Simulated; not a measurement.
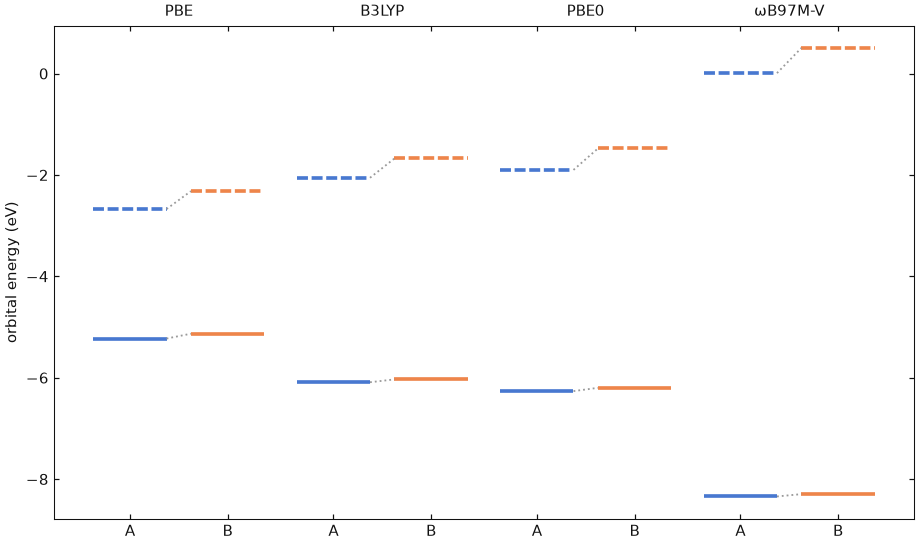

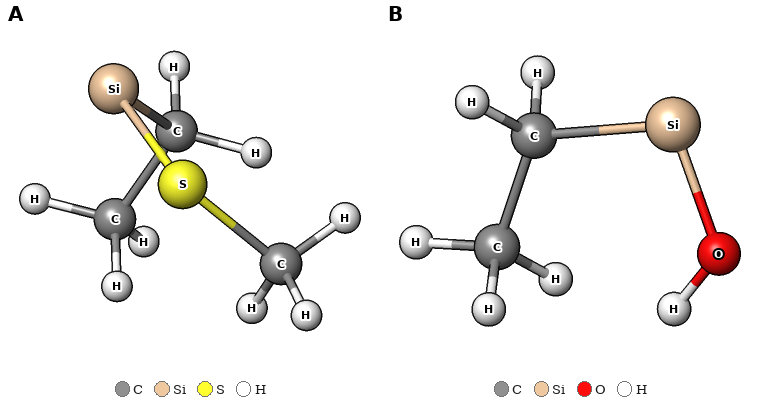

One change: A, C₃H₈SSi (SMILES CC[Si]SC), becomes B, C₂H₆OSi (SMILES CC[Si]O). CH₃S (bound through S) on Si is replaced by OH. HOMO (solid) and LUMO (dashed) computed in def2-TZVPP at PBE0-D4/def2-TZVP geometries, both minima by their frequencies, gas phase. Empty levels above zero depend strongly on the basis.

Q: What does the change do to HOMO and LUMO?

A: PBE: the HOMO rises by 0.10 eV, the LUMO rises by 0.35 eV, and the separation goes from 2.55 to 2.81 eV. B3LYP: the HOMO rises by 0.06 eV, the LUMO rises by 0.38 eV, and the separation goes from 4.03 to 4.36 eV. PBE0: the HOMO rises by 0.07 eV, the LUMO rises by 0.42 eV, and the separation goes from 4.36 to 4.72 eV. ωB97M-V: the HOMO rises by 0.05 eV, the LUMO rises by 0.50 eV, and the separation goes from 8.35 to 8.80 eV.

Q: Do the functionals agree on the effect?

A: They agree on the direction for both levels; the HOMO shift lies between 0.05 and 0.10 eV and the LUMO shift between 0.35 and 0.50 eV, while the separations themselves differ by up to 6.0 eV between functionals.

Caveats: one conformer of each flexible molecule.
